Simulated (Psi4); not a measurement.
# Single-point calculation, with input and output: SnNH3Cl

The run: single-point calculation of SnNH3Cl, multiplicity 2, SMILES [NH2][SnH][Cl]. Method and program: r2SCAN/def2-SVPD, UKS (Psi4 1.11).

The run did not end well. The geometry comes from this level: PBE0-D4/def2-TZVP.

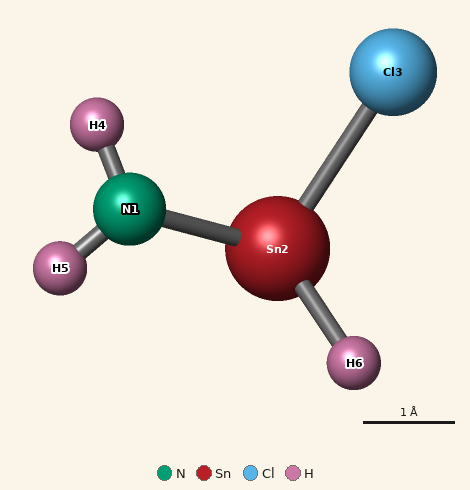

Figure 1. The input geometry (ball-and-stick view, seen at a tilt; atoms are numbered from 1 in the order of the input). Sticks mark near contacts. Bond lengths as drawn: Cl–Sn 2.35 Å, H–N 1.01 Å, H–Sn 1.74 Å and N–Sn 2.03 Å.

Outcome:

- outcome: not converged
- hardware: 1 thread of Intel Xeon (Sapphire Rapids), 16 GiB of memory available, shared host
- wall time: 86 s
- peak memory: 1.1 GiB

Diagnosis:

The run did not converge: “Could not converge SCF iterations in 80 iterations.” Its last values are not results.

Input file (input.inp):
```
memory 1.6 GB

molecule m {
  0 2
  N     -0.560800     0.198400    -0.887000
  Sn     0.076500    -0.457900     0.930400
  Cl     2.396400    -0.597000     0.564900
  H     -0.144200    -0.292200    -1.669500
  H     -1.565100     0.217700    -1.018700
  H     -0.160700     0.866800     2.033800
  units angstrom
  symmetry c1
}

set {
  basis                   def2-SVPD
  reference               uks
  scf_type                df
  diis                    false
  scf_initial_accelerator none
  maxiter                 80
}

energy("r2scan")
```

Launch command:
```bash
psi4 input.inp input.out -n 1
```

Log:
```
Psi4 1.11 release

   => Loading Basis Set <=

    Name: DEF2-SVPD
    Role: ORBITAL
    Keyword: BASIS

    !!!  WARNING: ECP capability is in beta. Please check occupations closely.  !!!

         ---------------------------------------------------------
                                   SCF
                              UKS Reference
                        1 Threads,   1525 MiB Core
         ---------------------------------------------------------

  ==> Geometry <==

    Molecular point group: c1
    Full point group: C1

    Geometry (in Angstrom), charge = 0, multiplicity = 2:

       Center              X                  Y                   Z               Mass
    ------------   -----------------  -----------------  -----------------  -----------------
         N           -1.045008730240     0.618434439622    -1.574797058168    14.003074004430
         SN          -0.407708730240    -0.037865560378     0.242602941832   119.902201630000
         CL           1.912191269760    -0.176965560378    -0.122897058168    34.968852682000
         H           -0.628408730240     0.127834439622    -2.357297058168     1.007825032230
         H           -2.049308730240     0.637734439622    -1.706497058168     1.007825032230
         H           -0.644908730240     1.286834439622     1.346002941832     1.007825032230

  Running in c1 symmetry.

  Rotational constants: A =      0.29093  B =      0.09671  C =      0.07433 [cm^-1]
  Rotational constants: A =   8721.89863  B =   2899.34362  C =   2228.28167 [MHz]
  Nuclear repulsion =  174.918358267021830

  Charge       = 0
  Multiplicity = 2
  Electrons    = 49
  Nalpha       = 25
  Nbeta        = 24

  ==> Algorithm <==

  SCF Algorithm Type is DF.
  DIIS disabled.
  MOM disabled.
  Fractional occupation disabled.
  Guess Type is SAD.
  Energy threshold   = 1.00e-06
  Density threshold  = 1.00e-06
  Integral threshold = 1.00e-12

  ==> Primary Basis <==

  Basis Set: DEF2-SVPD
    Blend: DEF2-SVPD
    Number of shells: 43
    Number of basis functions: 103
    Number of Cartesian functions: 110
    Spherical Harmonics?: true
    Max angular momentum: 2

  Core potential: DEF2-SVPD
    Number of shells: 4
    Number of ECP primitives: 18
    Number of ECP core electrons: 28
    Max angular momentum: 3

  ==> DFT Potential <==

   => LibXC <=

    Version 7.1.2

   => Composite Functional: R2SCAN <=

    r2SCAN Meta-GGA XC Functional  (0.1021/acs.jpclett.0c02405)

    Deriv               =              1
    GGA                 =           TRUE
    Meta                =           TRUE

    Exchange Hybrid     =          FALSE
    MP2 Hybrid          =          FALSE

   => Exchange Functionals <=

    1.0000   XC_MGGA_X_R2SCAN

   => Correlation Functionals <=

    1.0000   XC_MGGA_C_R2SCAN

   => LibXC Density Thresholds  <==

    XC_MGGA_C_R2SCAN:  1.00E-15
    XC_MGGA_X_R2SCAN:  1.00E-11

   => Molecular Quadrature <=

    Radial Scheme          =       TREUTLER
    Pruning Scheme         =           NONE
    Nuclear Scheme         =       TREUTLER

    Blocking Scheme        =         OCTREE
    BS radius alpha        =              1
    Pruning alpha          =              1
    Radial Points          =             75
    Spherical Points       =            302
    Total Points           =         131066
    Total Blocks           =           1062
    Max Points             =            256
    Max Functions          =            102
    Weights Tolerance      =       1.00E-15

   => Loading Basis Set <=

    Name: (DEF2-SVPD AUX)
    Role: JKFIT
    Keyword: DF_BASIS_SCF

  ==> Integral Setup <==

  DFHelper Memory: AOs need 0.042 GiB; user supplied 0.294 GiB.
  SCF_SUBTYPE=INCORE selected. In-core MEM_DF algorithm will be used.
  Using in-core AOs.

  ==> MemDFJK: Density-Fitted J/K Matrices <==

    J tasked:                   Yes
    K tasked:                    No
    wK tasked:                   No
    Memory [MiB]:               300
    Algorithm:                 Core
    Schwarz Cutoff:           1E-12
    Mask sparsity (%):       0.7352
    Fitting Condition:        1E-10

   => Auxiliary Basis Set <=

  Basis Set: (DEF2-SVPD AUX)
    Blend: DEF2-UNIVERSAL-JKFIT
    Number of shells: 127
    Number of basis functions: 477
    Number of Cartesian functions: 617
    Spherical Harmonics?: true
    Max angular momentum: 5

  Cached 100.0% of DFT collocation blocks in 0.824 [GiB].

  Minimum eigenvalue in the overlap matrix is 4.8631124502E-04.
  Reciprocal condition number of the overlap matrix is 6.8849990099E-05.
    Using symmetric orthogonalization.

  ==> Pre-Iterations <==

  SCF Guess: Superposition of Atomic Densities via on-the-fly atomic UHF (no occupation information).

   -------------------------
    Irrep   Nso     Nmo
   -------------------------
     A        103     103
   -------------------------
    Total     103     103
   -------------------------

  ==> Iterations <==

                           Total Energy        Delta E     RMS |[F,P]|

   @DF-UKS iter SAD:  -729.62962052893238   -7.29630e+02   0.00000e+00
   @DF-UKS iter   1:  -730.35451430916692   -7.24894e-01   1.00434e-02
   @DF-UKS iter   2:  -728.07045779437306    2.28406e+00   1.78664e-02
   @DF-UKS iter   3:  -711.78648909891308    1.62840e+01   4.38473e-02
   @DF-UKS iter   4:  -663.12815570867122    4.86583e+01   8.25367e-02
   @DF-UKS iter   5:  -565.84388358772935    9.72843e+01   8.57000e-02
   @DF-UKS iter   6:  -577.72460851373535   -1.18807e+01   7.97425e-02
   @DF-UKS iter   7:  -516.95016449555453    6.07744e+01   8.56550e-02
   @DF-UKS iter   8:  -480.09466756287685    3.68555e+01   6.79257e-02
   @DF-UKS iter   9:  -521.66051525132411   -4.15658e+01   1.09416e-01
[... 61 lines of further cycles ...]
   @DF-UKS iter  71:  -521.78179087285980   -4.32762e+01   1.10887e-01
   @DF-UKS iter  72:  -478.50560642503132    4.32762e+01   7.00558e-02
   @DF-UKS iter  73:  -521.78179087286105   -4.32762e+01   1.10887e-01
   @DF-UKS iter  74:  -478.50560642503166    4.32762e+01   7.00558e-02
   @DF-UKS iter  75:  -521.78179087286003   -4.32762e+01   1.10887e-01
   @DF-UKS iter  76:  -478.50560642503052    4.32762e+01   7.00558e-02
   @DF-UKS iter  77:  -521.78179087285980   -4.32762e+01   1.10887e-01
   @DF-UKS iter  78:  -478.50560642503211    4.32762e+01   7.00558e-02
   @DF-UKS iter  79:  -521.78179087286060   -4.32762e+01   1.10887e-01
   @DF-UKS iter  80:  -478.50560642503126    4.32762e+01   7.00558e-02

PsiException: Could not converge SCF iterations in 80 iterations.

  Failed to converge.

psi4.driver.p4util.exceptions.SCFConvergenceError: Could not converge SCF iterations in 80 iterations.

Printing out the relevant lines from the Psithon --> Python processed input file:
    core.set_global_option("REFERENCE", "uks")
    core.set_global_option("SCF_TYPE", "df")
    core.set_global_option("DIIS", "false")
    core.set_global_option("SCF_INITIAL_ACCELERATOR", "none")
    core.set_global_option("MAXITER", 80)
--> energy("r2scan")

!------------------------------------------------------!
!                                                      !
!  Could not converge SCF iterations in 80 iterations. !
!                                                      !
!------------------------------------------------------!

    Psi4 run time: 0:01:25.17
```
